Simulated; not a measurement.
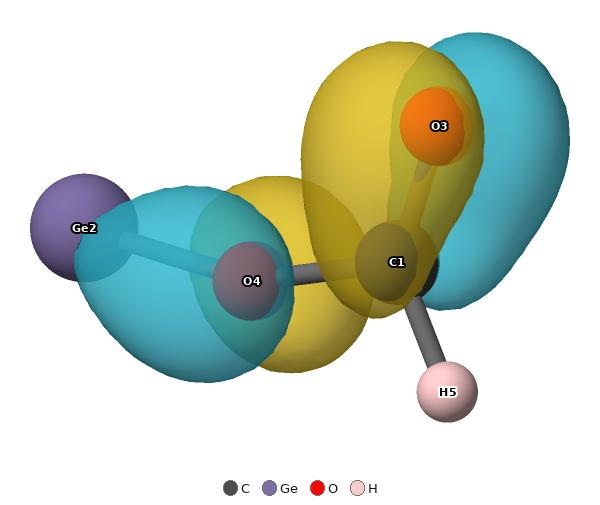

*CHGeO2 (charge +1). The HOMO−1 at ±0.15 Å⁻³ᐟ² (yellow and cyan are the two phases), seen at an oblique angle.*

Geometry: PBE-D3(BJ)/def2-SVP.

Computed with an electronic-structure code, isolated molecule in a Gaussian basis; Kohn-Sham density functional theory, functional PBE0.

```xyz
5

C    -2.1464    1.8852    0.3947
Ge    0.8057    1.0334    1.0681
O    -2.1921    2.3153   -0.7003
O    -0.8666    1.4138    0.9526
H    -2.9288    1.7433    1.1725
```

> Where does this orbital lie, and at what energy?

It lies mainly on O3 (about 40 %), O4 (about 35 %), C1 (about 15 %) and Ge2 (about 10 %); it changes sign across the molecular plane (π type); π-bonding across C1–O3; π-antibonding (a node) across C1–O4. Its energy is −15.77 eV.

The run behind this (5 atoms in its input) needed 6.9 s on one thread of Arm Neoverse V2. The host was shared, and the program was a development build.
